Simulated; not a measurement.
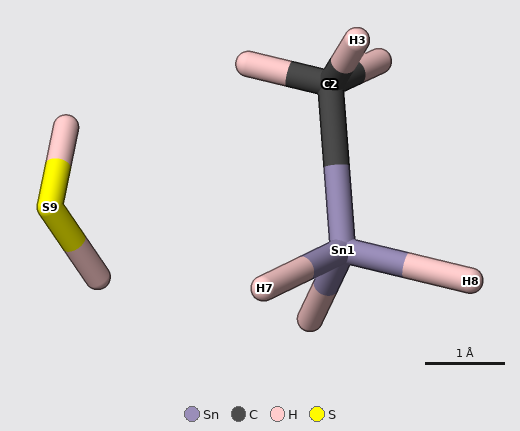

Fig. 1: The input geometry (stick view, seen at a tilt; atoms are numbered from 1 in the order of the input). Sticks mark near contacts. Bond lengths as drawn: C–H 1.09 Å, C–Sn 2.15 Å, H–S 1.34 Å and H–Sn 1.71 Å.

# CH8SSn: nudged elastic band

The run: nudged elastic band of CH8SSn. Method and program: RKS BHLYP-D4/def2-SVP.

It belongs to a series of runs on one base structure; here: band between the two ends. Figures and captions count atoms from 1; the log counts them from 0 in places.

**Log**
```
Engine: dft, aarch64-unknown-linux-gnu
Functional definition: BHLYP
  parameter a = 0.5
  exchange = (1 - a)*b88_x + a*exact_x
  correlation = lyp_c
1146 factors; integrals over basis functions are off by at most 3.3e-4 eV
mean field evaluation 1: about -17823.1451 eV, gradient 3.5e1 eV
mean field evaluation 2: about -17823.6040 eV, gradient 3.1e1 eV
mean field evaluation 4: about -17826.2732 eV, gradient 6.4e-1 eV
mean field evaluation 8: about -17826.3142 eV, gradient 1.7e-2 eV
mean field -17826.31416634 eV, -655.1049625031 hartree, gradient 4.5e-5 eV, S^2 0.000000; 0 other end points of the search recorded, 0 dependent functions left out
the calculation of the forces begins
reference -17826.31435770 eV, -655.1049695355 hartree; 26, 26 occupied and 72, 72 virtual orbitals, 1146 factors
1146 factors; integrals over basis functions are off by at most 9.5e-4 eV
mean field evaluation 16: about -17824.3644 eV, gradient 3.3e1 eV
mean field -17827.18593804 eV, -655.1369995222 hartree, gradient 3.0e-5 eV, S^2 0.000000; 0 other end points of the search recorded, 0 dependent functions left out
[... from here on the field's lines of each further geometry are left out, up to the last ...]
NEB iter   1: max|band force component| = 1.005e1 eV/Å  barrier→ = 4.1421 eV  barrier← = 5.0032 eV  Δτ_max = 0.2000 Å  (218 SCF iters)
NEB iter   2: max|band force component| = 3.150e0 eV/Å  barrier→ = 2.6629 eV  barrier← = 3.5240 eV  Δτ_max = 0.2000 Å  (197 SCF iters)
NEB iter   3: max|band force component| = 1.265e0 eV/Å  barrier→ = 2.1361 eV  barrier← = 2.9973 eV  Δτ_max = 0.2000 Å  (195 SCF iters)
NEB iter   4: max|band force component| = 1.714e0 eV/Å  barrier→ = 1.9424 eV  barrier← = 2.8035 eV  Δτ_max = 0.1001 Å  (198 SCF iters)
NEB iter   5: max|band force component| = 2.085e0 eV/Å  barrier→ = 1.9479 eV  barrier← = 2.8090 eV  Δτ_max = 0.0503 Å  (202 SCF iters)
NEB iter   6: max|band force component| = 6.361e-1 eV/Å  barrier→ = 1.8087 eV  barrier← = 2.6699 eV  Δτ_max = 0.1001 Å  (207 SCF iters)
NEB iter   7: max|band force component| = 1.146e0 eV/Å  barrier→ = 1.6922 eV  barrier← = 2.5533 eV  CI = image 4  Δτ_max = 0.2000 Å  (201 SCF iters)
NEB iter   8: max|band force component| = 1.057e0 eV/Å  barrier→ = 2.1075 eV  barrier← = 2.9687 eV  CI = image 4  Δτ_max = 0.2000 Å  (202 SCF iters)
NEB iter   9: max|band force component| = 6.850e-1 eV/Å  barrier→ = 2.2496 eV  barrier← = 3.1108 eV  CI = image 4  Δτ_max = 0.1215 Å  (199 SCF iters)
NEB iter  10: max|band force component| = 4.094e-1 eV/Å  barrier→ = 2.1955 eV  barrier← = 3.0567 eV  CI = image 4  Δτ_max = 0.0993 Å  (205 SCF iters)
NEB iter  11: max|band force component| = 2.810e-1 eV/Å  barrier→ = 2.1660 eV  barrier← = 3.0271 eV  CI = image 4  Δτ_max = 0.0482 Å  (204 SCF iters)
NEB iter  12: max|band force component| = 1.638e-1 eV/Å  barrier→ = 2.1608 eV  barrier← = 3.0219 eV  CI = image 4  Δτ_max = 0.0214 Å  (204 SCF iters)
NEB iter  13: max|band force component| = 1.122e-1 eV/Å  barrier→ = 2.1578 eV  barrier← = 3.0189 eV  CI = image 4  Δτ_max = 0.0339 Å  (178 SCF iters)
NEB iter  14: max|band force component| = 7.296e-2 eV/Å  barrier→ = 2.1553 eV  barrier← = 3.0164 eV  CI = image 4  Δτ_max = 0.0336 Å  (204 SCF iters)
NEB iter  15: max|band force component| = 7.419e-2 eV/Å  barrier→ = 2.1545 eV  barrier← = 3.0156 eV  CI = image 4  Δτ_max = 0.0168 Å  (181 SCF iters)
NEB iter  16: max|band force component| = 5.139e-2 eV/Å  barrier→ = 2.1542 eV  barrier← = 3.0153 eV  CI = image 4  Δτ_max = 0.0168 Å  (159 SCF iters)
NEB iter  17: max|band force component| = 5.816e-2 eV/Å  barrier→ = 2.1542 eV  barrier← = 3.0153 eV  CI = image 4  Δτ_max = 0.0084 Å  (159 SCF iters)
NEB iter  18: max|band force component| = 5.741e-2 eV/Å  barrier→ = 2.1539 eV  barrier← = 3.0150 eV  CI = image 4  Δτ_max = 0.0084 Å  (158 SCF iters)
the calculation of the forces begins
reference -17827.11509549 eV, -655.1343961068 hartree; 26, 26 occupied and 72, 72 virtual orbitals, 1146 factors
1147 factors; integrals over basis functions are off by at most 8.9e-4 eV
mean field -17824.09909632 eV, -655.0235601815 hartree, gradient 2.1e-5 eV, S^2 0.000000; 1 other end points of the search recorded, 0 dependent functions left out
the calculation of the forces begins
reference -17824.09928000 eV, -655.0235669317 hartree; 26, 26 occupied and 72, 72 virtual orbitals, 1147 factors
NEB iter  19: max|band force component| = 4.544e-2 eV/Å  barrier→ = 2.1538 eV  barrier← = 3.0149 eV  CI = image 4  Δτ_max = 0.0000 Å  (323 SCF iters)
```

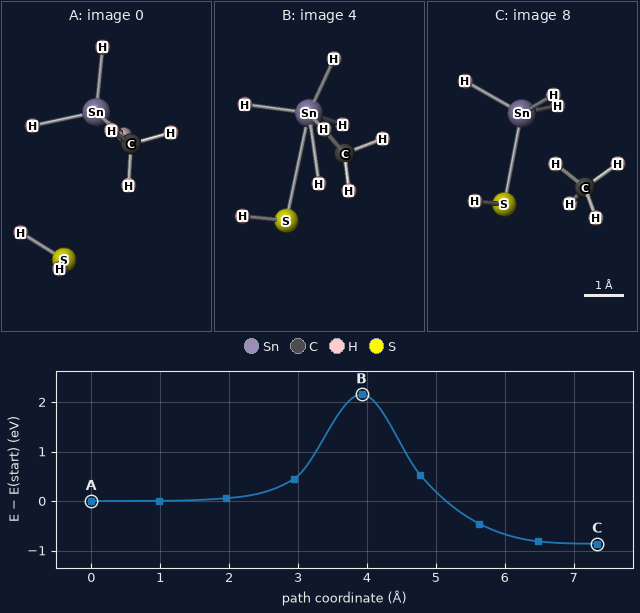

Fig. 2: Images of the last band (counted from 0; ball-and-stick, seen at a tilt) above the energy along the path; the line is a cubic interpolation that uses the forces. The highest image is number 4, 2.154 eV above the start and 3.015 eV above the end (the climbing image); the end lies 0.861 eV below the start. The path is 7.34 Å long. The band converged in 19 iterations.

```
Total energy: -17824.40949854 eV, -655.0349672526 hartree
Atom 0 at     0.192358     0.145932     0.036553 Å, force     0.000703     0.003677    -0.000015 eV/Å
Atom 1 at    -0.008807     0.055979     2.454311 Å, force     0.014834     0.022131    -0.010620 eV/Å
Atom 2 at    -1.093677    -0.066774     2.424844 Å, force    -0.002282    -0.007298    -0.000814 eV/Å
Atom 3 at     0.483643    -0.914265     2.546632 Å, force    -0.008286    -0.011105     0.007598 eV/Å
Atom 4 at     0.220649     0.622691     3.364256 Å, force     0.005320    -0.004760    -0.006139 eV/Å
Atom 5 at     1.720623    -0.195917    -0.618030 Å, force    -0.002228     0.001145     0.003954 eV/Å
Atom 6 at    -0.864395     1.253177    -0.690566 Å, force     0.001689    -0.001056    -0.000593 eV/Å
Atom 7 at    -0.637514    -1.369002     0.124260 Å, force    -0.002994    -0.005128     0.000115 eV/Å
Atom 8 at     1.439292     2.484661     1.176179 Å, force    -0.012446     0.014308    -0.003834 eV/Å
Atom 9 at     2.642353     1.906937     1.315891 Å, force     0.015694    -0.007493     0.001478 eV/Å
Atom 10 at     0.628772     1.137981     1.902970 Å, force    -0.010005    -0.004422     0.008870 eV/Å
Dipole moment:    -0.157060    -0.579875     0.028184 e Å
this run last wrote the band of iteration 19 to [file]
```

**The last band as extended XYZ (Å, eV, eV/Å)**
```
11
Properties=species:S:1:pos:R:3:forces:R:3 image=0 energy=-17826.56309
Sn   -0.1243   -0.2781    0.1563    0.0010  -0.0004   0.0005
C    -0.3710   -0.3367    2.2912   -0.0002   0.0015   0.0002
H    -1.4271   -0.4490    2.5434   -0.0012   0.0009  -0.0005
H     0.1829   -1.1783    2.7115   -0.0005  -0.0009   0.0000
H     0.0027    0.5930    2.7210   -0.0010  -0.0022   0.0002
H     1.5359   -0.2164   -0.2533   -0.0004  -0.0003   0.0014
H    -0.9208    1.0699   -0.5214    0.0015   0.0007   0.0004
H    -0.7814   -1.7020   -0.5337    0.0012  -0.0001   0.0002
S     1.7786    2.9340    1.4925    0.0001  -0.0006   0.0026
H     2.6207    2.1801    0.7725   -0.0025   0.0022  -0.0019
H     2.2270    2.4450    2.6572    0.0020  -0.0008  -0.0032
11
Properties=species:S:1:pos:R:3:forces:R:3 image=1 energy=-17826.55954
Sn   -0.1711   -0.2791    0.1131   -0.0006  -0.0005   0.0008
C    -0.2612   -0.3573    2.2613   -0.0006  -0.0009  -0.0026
H    -1.3003   -0.4124    2.5913   -0.0007   0.0004   0.0004
H     0.2715   -1.2367    2.6285   -0.0004  -0.0007   0.0002
H     0.1981    0.5405    2.6756   -0.0006  -0.0006   0.0000
H     1.4532   -0.2510   -0.4186   -0.0002  -0.0003   0.0001
H    -0.9984    1.0853   -0.4894   -0.0005  -0.0011  -0.0003
H    -0.9102   -1.6871   -0.5271    0.0001  -0.0009  -0.0007
S     1.8470    2.8528    1.2888    0.0015  -0.0020   0.0016
H     2.8416    1.9546    1.2878   -0.0014   0.0022  -0.0014
H     1.7530    2.8519    2.6257    0.0035   0.0046   0.0021
11
Properties=species:S:1:pos:R:3:forces:R:3 image=2 energy=-17826.50631
Sn   -0.0751   -0.1988    0.1572   -0.0138  -0.0224  -0.0010
C    -0.1826   -0.2971    2.3101   -0.0092  -0.0220   0.0014
H    -1.2303   -0.3254    2.6152   -0.0089  -0.0136   0.0097
H     0.3051   -1.2113    2.6537   -0.0095  -0.0169   0.0066
H     0.2958    0.5519    2.7992    0.0023  -0.0055  -0.0356
H     1.5425   -0.2384   -0.3855   -0.0079  -0.0117   0.0155
H    -0.8712    1.1804   -0.4498   -0.0058  -0.0120   0.0127
H    -0.8724   -1.5975   -0.4257   -0.0104  -0.0155  -0.0366
S     1.8603    2.8938    1.2281    0.0327   0.0303  -0.0191
H     2.8263    1.9717    1.3403    0.0084   0.0100   0.0022
H     1.1249    2.3322    2.1944    0.0220   0.0795   0.0443
11
Properties=species:S:1:pos:R:3:forces:R:3 image=3 energy=-17826.11530
Sn    0.0506   -0.0452    0.1640   -0.1321  -0.1950   0.1277
C    -0.1069   -0.1284    2.3513   -0.0871  -0.1678  -0.0988
H    -1.1795   -0.2227    2.5235   -0.0799  -0.1530   0.0980
H     0.3802   -1.0662    2.6211   -0.0871  -0.1316   0.0841
H     0.2582    0.6314    3.0488    0.0382   0.0278  -0.3002
H     1.6311   -0.1664   -0.4793   -0.0787   0.0216   0.1379
H    -0.8190    1.2250   -0.5734    0.0358  -0.0574   0.1037
H    -0.7534   -1.5204   -0.1279   -0.0927  -0.1631  -0.2217
S     1.6217    2.6957    1.3057    0.1563   0.2090   0.1017
H     2.7307    1.9445    1.3144    0.0706   0.0573  -0.0151
H     0.9096    1.7142    1.8892    0.2567   0.5522  -0.0173
11
Properties=species:S:1:pos:R:3:forces:R:3 image=4 energy=-17824.40932
Sn    0.1924    0.1459    0.0366    0.0007   0.0037   0.0000
C    -0.0088    0.0560    2.4543    0.0148   0.0221  -0.0106
H    -1.0937   -0.0668    2.4248   -0.0023  -0.0073  -0.0008
H     0.4836   -0.9143    2.5466   -0.0083  -0.0111   0.0076
H     0.2206    0.6227    3.3643    0.0053  -0.0048  -0.0061
H     1.7206   -0.1959   -0.6180   -0.0022   0.0011   0.0040
H    -0.8644    1.2532   -0.6906    0.0017  -0.0011  -0.0006
H    -0.6375   -1.3690    0.1243   -0.0030  -0.0051   0.0001
S     1.4393    2.4847    1.1762   -0.0124   0.0143  -0.0038
H     2.6424    1.9069    1.3159    0.0157  -0.0075   0.0015
H     0.6288    1.1380    1.9030   -0.0100  -0.0044   0.0089
11
Properties=species:S:1:pos:R:3:forces:R:3 image=5 energy=-17826.04181
Sn    0.3279    0.3312   -0.1690    0.3007   0.3971  -0.4304
C    -0.0097    0.0908    2.7033    0.0112   0.0884   0.4751
H    -1.0745   -0.0203    2.4957    0.0220   0.0384   0.1102
H     0.4956   -0.8714    2.6105    0.0043   0.0456   0.1228
H     0.1548    0.5327    3.6773   -0.1725  -0.2488   0.6465
H     1.7468   -0.2557   -0.8694    0.0930  -0.0683  -0.5006
H    -0.8822    1.2606   -0.8970   -0.0128   0.0369  -0.4286
H    -0.5128   -1.1314    0.2823    0.2986   0.4984   0.2684
S     1.4318    2.4108    0.8710   -0.0420  -0.1382  -0.5713
H     2.5939    1.8493    1.2494   -0.1141  -0.0911  -0.0680
H     0.4516    0.8647    2.0830   -0.3885  -0.5585   0.3757
11
Properties=species:S:1:pos:R:3:forces:R:3 image=6 energy=-17827.02045
Sn    0.4032    0.4203   -0.3985    0.0751   0.0756  -0.1994
C    -0.0338    0.0771    2.9276   -0.0266  -0.0361   0.1714
H    -1.0872   -0.0313    2.6647   -0.0195  -0.0224   0.1441
H     0.4784   -0.8728    2.7643   -0.0166  -0.0052   0.1315
H     0.0783    0.4064    3.9571   -0.0931  -0.1249   0.2448
H     1.7039   -0.2693   -1.2412   -0.0197   0.0082  -0.3064
H    -0.8370    1.2333   -1.2223    0.0557  -0.0205  -0.2906
H    -0.3494   -0.8747    0.4277    0.1518   0.2260   0.1060
S     1.4280    2.3687    0.6950   -0.0093  -0.0265  -0.1324
H     2.5302    1.7597    1.1613   -0.0590  -0.0652  -0.0494
H     0.4086    0.8440    2.3015   -0.0388  -0.0091   0.1804
11
Properties=species:S:1:pos:R:3:forces:R:3 image=7 energy=-17827.37683
Sn    0.4564    0.4739   -0.6357    0.0158   0.0084  -0.0577
C    -0.0725    0.0633    3.1610   -0.0101  -0.0263   0.0452
H    -1.1150   -0.0641    2.8639   -0.0082  -0.0009   0.0408
H     0.4719   -0.8596    2.9521    0.0041   0.0058   0.0344
H    -0.0176    0.2886    4.2263   -0.0214  -0.0169   0.0502
H     1.6502   -0.2403   -1.6175   -0.0109   0.0108  -0.0659
H    -0.7963    1.2037   -1.5223    0.0155  -0.0091  -0.0647
H    -0.1747   -0.6952    0.4267    0.0306   0.0394  -0.0044
S     1.4712    2.3544    0.5307    0.0011  -0.0004  -0.0242
H     2.4855    1.6522    1.0582   -0.0069  -0.0203  -0.0156
H     0.3642    0.8846    2.5938   -0.0095   0.0097   0.0619
11
Properties=species:S:1:pos:R:3:forces:R:3 image=8 energy=-17827.42422
Sn    0.4758    0.5222   -0.8886    0.0129  -0.0052   0.0060
C    -0.0768    0.0563    3.4057   -0.0008   0.0082   0.0033
H    -1.0938   -0.2154    3.1169    0.0043   0.0030   0.0022
H     0.5890   -0.7876    3.2137    0.0009   0.0020   0.0001
H    -0.0545    0.3003    4.4695   -0.0011  -0.0034  -0.0092
H     1.6678   -0.2020   -1.8686   -0.0090  -0.0006  -0.0071
H    -0.7105    1.3028   -1.8237    0.0041  -0.0002  -0.0009
H    -0.2135   -0.6311    0.1576   -0.0038  -0.0014  -0.0008
S     1.4995    2.2996    0.4158    0.0004   0.0037   0.0059
H     2.3918    1.4961    1.0149   -0.0045   0.0032  -0.0033
H     0.2484    0.9203    2.8240   -0.0035  -0.0094   0.0038
```

This output came from the following input.

**Input**
```yaml
crystal:
  periodic: [false, false, false]
  atoms:
    - { symbol: Sn, position_ang: [-0.124269, -0.278108, 0.156316] }
    - { symbol: C, position_ang: [-0.371044, -0.336728, 2.291211] }
    - { symbol: H, position_ang: [-1.427093, -0.449025, 2.543439] }
    - { symbol: H, position_ang: [0.182919, -1.178323, 2.711505] }
    - { symbol: H, position_ang: [0.002729, 0.592994, 2.721041] }
    - { symbol: H, position_ang: [1.535914, -0.216396, -0.25331] }
    - { symbol: H, position_ang: [-0.920808, 1.069941, -0.521425] }
    - { symbol: H, position_ang: [-0.781417, -1.702038, -0.533726] }
    - { symbol: S, position_ang: [1.778648, 2.934008, 1.492506] }
    - { symbol: H, position_ang: [2.620696, 2.18011, 0.772547] }
    - { symbol: H, position_ang: [2.227022, 2.444966, 2.657196] }
basis:
  gaussian: { orbitals: def2-SVP }
hamiltonian:
  xc: { name: BHLYP }
  dispersion: d4
neb:
  order_check: false
  images: 7
  f_tol: 0.05
  max_iterations: 57
  final_atoms:
    - { symbol: Sn, position_ang: [0.47582033, 0.52221345, -0.88858552] }
    - { symbol: C, position_ang: [-0.07676531, 0.05625754, 3.40571989] }
    - { symbol: H, position_ang: [-1.09380792, -0.21536969, 3.11692965] }
    - { symbol: H, position_ang: [0.58897326, -0.78758471, 3.21374074] }
    - { symbol: H, position_ang: [-0.05447749, 0.30027397, 4.46950382] }
    - { symbol: H, position_ang: [1.667841, -0.20201589, -1.86860086] }
    - { symbol: H, position_ang: [-0.71054539, 1.30280928, -1.8236643] }
    - { symbol: H, position_ang: [-0.21349197, -0.63112222, 0.1575937] }
    - { symbol: S, position_ang: [1.49953631, 2.29960144, 0.41575979] }
    - { symbol: H, position_ang: [2.39180325, 1.49607932, 1.01494688] }
    - { symbol: H, position_ang: [0.24841093, 0.92025852, 2.82395621] }
  initial_path:
    images:
      - { positions_ang: [[-0.124269, -0.278108, 0.156316], [-0.371044, -0.336728, 2.291211], [-1.427093, -0.449025, 2.543439], [0.182919, -1.178323, 2.711505], [0.002729, 0.592994, 2.721041], [1.535914, -0.216396, -0.25331], [-0.920808, 1.069941, -0.521425], [-0.781417, -1.702038, -0.533726], [1.778648, 2.934008, 1.492506], [2.620696, 2.18011, 0.772547], [2.227022, 2.444966, 2.657196]] }
      - { positions_ang: [[-0.08633821, -0.2139349, 0.11697683], [-0.28266802, -0.24944125, 2.3429896], [-1.32548105, -0.41214932, 2.62135703], [0.32469658, -1.05525298, 2.75667691], [0.05154454, 0.70471175, 2.7555034], [1.57152083, -0.16559022, -0.32772737], [-0.88936069, 1.14803359, -0.54466791], [-0.77803195, -1.64075153, -0.54416274], [1.69095894, 2.74329636, 1.33405651], [2.58918607, 2.07444701, 0.99576297], [1.85726997, 2.1280325, 2.53053476]] }
      - { positions_ang: [[-0.04840742, -0.1497618, 0.07763767], [-0.19429205, -0.16215451, 2.3947682], [-1.22386911, -0.37527365, 2.69927506], [0.46647416, -0.93218296, 2.80184882], [0.10036008, 0.8164295, 2.78996581], [1.60712765, -0.11478445, -0.40214475], [-0.85791339, 1.22612618, -0.56791081], [-0.7746469, -1.57946506, -0.55459948], [1.60326988, 2.55258472, 1.17560702], [2.55767614, 1.96878403, 1.21897895], [1.48751795, 1.811099, 2.40387352]] }
      - { positions_ang: [[-0.01047663, -0.0855887, 0.0382985], [-0.10591607, -0.07486776, 2.4465468], [-1.12225716, -0.33839797, 2.77719308], [0.60825174, -0.80911294, 2.84702072], [0.14917562, 0.92814726, 2.82442821], [1.64273448, -0.06397867, -0.47656212], [-0.82646608, 1.30421877, -0.59115372], [-0.77126185, -1.51817859, -0.56503622], [1.51558083, 2.36187308, 1.01715753], [2.52616621, 1.86312104, 1.44219492], [1.11776592, 1.49416549, 2.27721228]] }
      - { positions_ang: [[0.02745417, -0.0214156, -0.00104067], [-0.0175401, 0.01241898, 2.4983254], [-1.02064521, -0.3015223, 2.85511111], [0.75002932, -0.68604292, 2.89219263], [0.19799116, 1.03986501, 2.85889062], [1.6783413, -0.0131729, -0.55097949], [-0.79501878, 1.38231136, -0.61439663], [-0.7678768, -1.45689213, -0.57547296], [1.42789177, 2.17116144, 0.85870804], [2.49465627, 1.75745806, 1.6654109], [0.74801389, 1.17723199, 2.15055105]] }
      - { positions_ang: [[0.13954571, 0.11449166, -0.22292688], [-0.0323464, 0.02337862, 2.72517402], [-1.03893589, -0.27998415, 2.92056575], [0.7097653, -0.71142836, 2.97257966], [0.134874, 0.85496725, 3.26154392], [1.67571623, -0.06038365, -0.88038483], [-0.77390043, 1.36243584, -0.91671354], [-0.62928059, -1.25044965, -0.39220629], [1.44580291, 2.20327144, 0.74797097], [2.46894302, 1.69211337, 1.50279489], [0.62311315, 1.11298862, 2.31890234]] }
      - { positions_ang: [[0.25163725, 0.25039892, -0.44481309], [-0.0471527, 0.03433826, 2.95202265], [-1.05722657, -0.258446, 2.98602038], [0.66950129, -0.73681381, 3.05296668], [0.07175683, 0.67006949, 3.66419722], [1.67309115, -0.10759439, -1.20979017], [-0.75278208, 1.34256032, -1.21903046], [-0.49068438, -1.04400718, -0.20893963], [1.46371404, 2.23538144, 0.63723391], [2.44322976, 1.62676869, 1.34017889], [0.49821241, 1.04874525, 2.48725363]] }
      - { positions_ang: [[0.36372879, 0.38630619, -0.66669931], [-0.061959, 0.0452979, 3.17887127], [-1.07551724, -0.23690785, 3.05147501], [0.62923728, -0.76219926, 3.13335371], [0.00863967, 0.48517173, 4.06685052], [1.67046608, -0.15480514, -1.53919552], [-0.73166373, 1.3226848, -1.52134738], [-0.35208818, -0.8375647, -0.02567297], [1.48162518, 2.26749144, 0.52649685], [2.41751651, 1.561424, 1.17756288], [0.37331167, 0.98450188, 2.65560492]] }
      - { positions_ang: [[0.47582033, 0.52221345, -0.88858552], [-0.07676531, 0.05625754, 3.40571989], [-1.09380792, -0.21536969, 3.11692965], [0.58897326, -0.78758471, 3.21374074], [-0.05447749, 0.30027397, 4.46950382], [1.667841, -0.20201589, -1.86860086], [-0.71054539, 1.30280928, -1.8236643], [-0.21349197, -0.63112222, 0.1575937], [1.49953631, 2.29960144, 0.41575979], [2.39180325, 1.49607932, 1.01494688], [0.24841093, 0.92025852, 2.82395621]] }
```

Run as:
```bash
dft run input.yaml --threads 2 --pin off --max-ram 3072MiB --backend cpu --events-out ev --progress --plain --runs-dir out
```

**Summary**

```csv
quantity,value
outcome,converged
"highest image above the start",2.154 eV
"highest image above the end",3.015 eV
hardware,"2 threads of Arm Neoverse V2, 24 GiB of memory available, shared host"
wall time,5.7 min (CPU time 11 min)
peak memory,0.22 GiB
```

**Remarks**

Whether the highest image is a saddle point, and of what order, was not checked.
